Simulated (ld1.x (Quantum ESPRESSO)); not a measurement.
Tm: pseudopotential generation

Thulium (Tm, Z = 69), core [Kr] 4d10, reference valence 4f13 5s2 5p6 5d0 6s2 6p0, valence charge 23. Level asked for: ultrasoft potential, revPBE, scalar-relativistic, made with ld1.x (Quantum ESPRESSO) 7.5.

**Input**
```
 &input
   title='Tm', zed=69., rel=1, dft='REVPBE', iswitch=3,
   config='[Xe] 4f13 5d0 6s2 6p0',
   nld=4, rlderiv=4.35, eminld=-6.0, emaxld=5.0, deld=0.02
 /
 &inputp
   pseudotype=3, tm=.true., lloc=-1, rcloc=1.45,
   nlcc=.true., new_core_ps=.true., rcore=0.65,
   which_augfun='PSQ', rmatch_augfun=0.65,
   file_pseudopw='Tm.UPF', file_wfcaegen='ae.wfc', file_wfcncgen='nc.wfc', file_beta='beta', file_chi='chi', file_wfcusgen='us.wfc'
 /
8
5S  1  0   2.00   0.00  2.15  2.35  0.0
6S  2  0   2.00   0.00  2.15  2.35  0.0
5P  2  1   6.00   0.00  1.95  2.15  0.0
6P  3  1   0.00   0.00  1.95  2.15  0.0
5D  3  2   0.00   0.00  3.05  4.00  0.0
5D  3  2   0.00   1.15  3.05  4.00  0.0
4F  4  3  13.00   0.00  0.70  0.80  0.0
4F  4  3   0.00   1.35  0.70  0.80  0.0
 &test
   configts(1)='4f13 5s2 5p6 5d0 6s2 6p0'
 /
```

Hardware: 1 CPU thread, shared host.

Command:
```bash
ld1.x < Tm.in > Tm.out
```

**The program's output**
```
     Program LD1 v.7.5
     --------------------------- All-electron run ----------------------------

     Tm
     scalar relativistic calculation

     atomic number is 69.00
     dft =REVPBE   lsd =0 sic =0 latt =0  beta=0.20 tr2=1.0E-14
     Exchange-correlation= REVPBE
                           (   1   4   4   4   0   0   0)
     mesh =1269 r(mesh) = 101.07810 a.u. xmin = -7.00 dx = 0.01250
     1 Ry =  13.60569312 eV, c = 137.03599908

     n l     nl                  e(Ry)          e(Ha)          e(eV)
     1 0     1S 1( 2.00)     -4357.9875     -2178.9937    -59293.4399
     2 0     2S 1( 2.00)      -735.2566      -367.6283    -10003.6751
     2 1     2P 1( 6.00)      -649.0823      -324.5411     -8831.2145
     3 0     3S 1( 2.00)      -165.2475       -82.6238     -2248.3069
     3 1     3P 1( 6.00)      -139.1592       -69.5796     -1893.3578
     4 0     4S 1( 2.00)       -32.5539       -16.2770      -442.9184
     4 1     4P 1( 6.00)       -23.9844       -11.9922      -326.3250
     3 2     3D 1(10.00)      -106.9902       -53.4951     -1455.6761
     5 0     5S 1( 2.00)        -3.9226        -1.9613       -53.3699
     5 1     5P 1( 6.00)        -1.9766        -0.9883       -26.8931
     4 2     4D 1(10.00)       -12.6125        -6.3063      -171.6023
     4 3     4F 1(13.00)        -0.2251        -0.1126        -3.0632
     5 2     5D 1( 0.00)        -0.0547        -0.0273        -0.7439
     6 0     6S 1( 2.00)        -0.2808        -0.1404        -3.8205
     6 1     6P 1( 0.00)        -0.0821        -0.0411        -1.1173

     final scf error:  9.5E-15 reached in  35 iterations

     Etot =  -27135.592681 Ry,  -13567.796341 Ha, -369198.546731 eV

     Ekin =   29499.060264 Ry,   14749.530132 Ha,  401355.161368 eV
     Encl =  -66699.617581 Ry,  -33349.808791 Ha, -907494.528229 eV
     Eh   =   10635.898311 Ry,    5317.949156 Ha,  144708.768511 eV
     Exc  =    -570.933675 Ry,    -285.466838 Ha,   -7767.948381 eV

     normalization and overlap integrals

     s(1S/1S) =  1.000000  <r> =   0.0200  <r2> =    0.0005  r(max) =   0.0126
     s(2S/2S) =  1.000000  <r> =   0.0849  <r2> =    0.0085  r(max) =   0.0718
     s(2P/2P) =  1.000000  <r> =   0.0754  <r2> =    0.0069  r(max) =   0.0588
     s(3S/3S) =  1.000000  <r> =   0.2209  <r2> =    0.0558  r(max) =   0.2026
     s(3P/3P) =  1.000000  <r> =   0.2203  <r2> =    0.0562  r(max) =   0.2001
     s(4S/4S) =  1.000000  <r> =   0.4978  <r2> =    0.2798  r(max) =   0.4623
     s(4P/4P) =  1.000000  <r> =   0.5284  <r2> =    0.3178  r(max) =   0.4860
     s(3D/3D) =  1.000000  <r> =   0.1999  <r2> =    0.0469  r(max) =   0.1638
     s(5S/5S) =  1.000000  <r> =   1.2303  <r2> =    1.7069  r(max) =   1.0952
     s(5P/5P) =  1.000000  <r> =   1.4723  <r2> =    2.4768  r(max) =   1.2566
     s(4D/4D) =  1.000000  <r> =   0.5716  <r2> =    0.3795  r(max) =   0.4983
     s(4F/4F) =  1.000001  <r> =   0.8108  <r2> =    0.9279  r(max) =   0.4983
     s(5D/5D) =  1.000000  <r> =   3.8915  <r2> =   20.4152  r(max) =   2.0978
     s(6S/6S) =  1.000000  <r> =   3.9953  <r2> =   18.2642  r(max) =   3.3733
     s(6P/6P) =  1.000000  <r> =   5.9836  <r2> =   41.7703  r(max) =   4.6688

     ------------------------ End of All-electron run ------------------------

     --------------------- Generating US pseudopotential ---------------------

      Generating local potential from pseudized AE potential:
      Matching radius rcloc =   1.4500

      Local pseudo, rcloc= 1.442 Estimated cut-off energy=    12.02 Ry

      Computing core charge for nlcc:

       r > 0.66 : true rho core
      Core charge pseudized with two Bessel functions
      Integrated core pseudo-charge :  27.23
      Wfc-us  5S rcutus= 2.377  Estimated cut-off energy=    10.17 Ry
      Wfc-us  6S rcutus= 2.377  Estimated cut-off energy=    20.72 Ry
      Wfc-us  5P rcutus= 2.151  Estimated cut-off energy=    18.13 Ry
      Wfc-us  6P rcutus= 2.151  Estimated cut-off energy=    32.32 Ry
      Wfc-us  5D rcutus= 4.018  Estimated cut-off energy=     7.04 Ry
      Wfc-us  5D rcutus= 4.018  Estimated cut-off energy=     6.89 Ry
      Wfc-us  4F rcutus= 0.791  Estimated cut-off energy=   249.16 Ry
      Wfc-us  4F rcutus= 0.791  Estimated cut-off energy=   256.86 Ry

     Q pseudized with Bessel functions
     Expected ecutrho=    1382.1012 due to l1=  3   l2=  3

 %%%%%%%%%%%%%%%%%%%%%%%%%%%%%%%%%%%%%%%%%%%%%%%%%%%%%%%%%%%%%%%%%%%%%%%%%%%%%%
     Error in routine chargeps (1):
     negative rho
 %%%%%%%%%%%%%%%%%%%%%%%%%%%%%%%%%%%%%%%%%%%%%%%%%%%%%%%%%%%%%%%%%%%%%%%%%%%%%%

     stopping ...
```

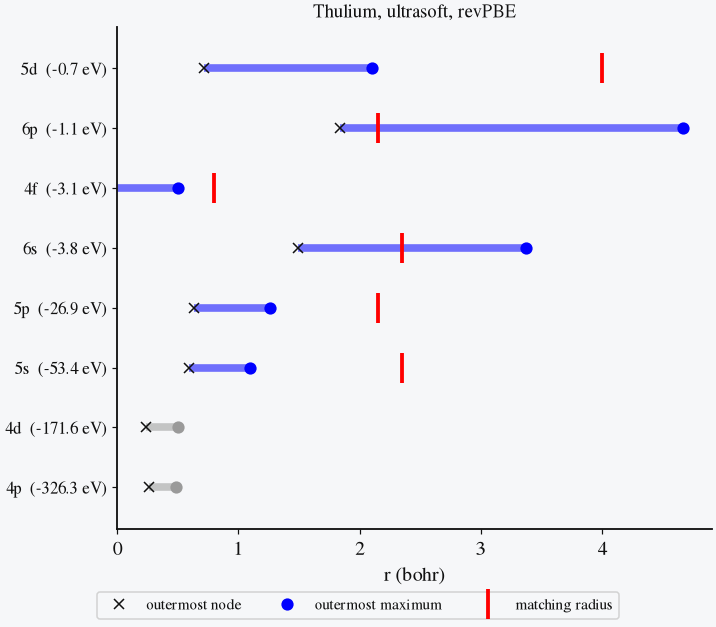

Fig. 1: Outer shells of the all-electron reference atom: each bar runs from the outermost node (or the nucleus) to the outermost maximum of u(r); the tick is the radius chosen for the pseudo-wave. Shells without a tick have no pseudo-wave of their own. Levels, nodes and maxima are from ld1.x, scalar-relativistic.

- Radii against the shells: 5s: 2.35 bohr, outside the maximum; 5p: 2.15 bohr, outside the maximum; 6s: 2.35 bohr, between node and maximum; 4f: 0.80 bohr, outside the maximum; 6p: 2.15 bohr, between node and maximum; 5d: 4.00 bohr, outside the maximum.

**What the run reported**

| quantity | value |
| --- | --- |
| outcome | ended with an error |
| wall time | 0.86 s |

**What went wrong**

The generator stopped with the message “chargeps: negative rho”. In words: the spherical valence density built from the smooth waves and the augmentation charge turned negative at some radius.
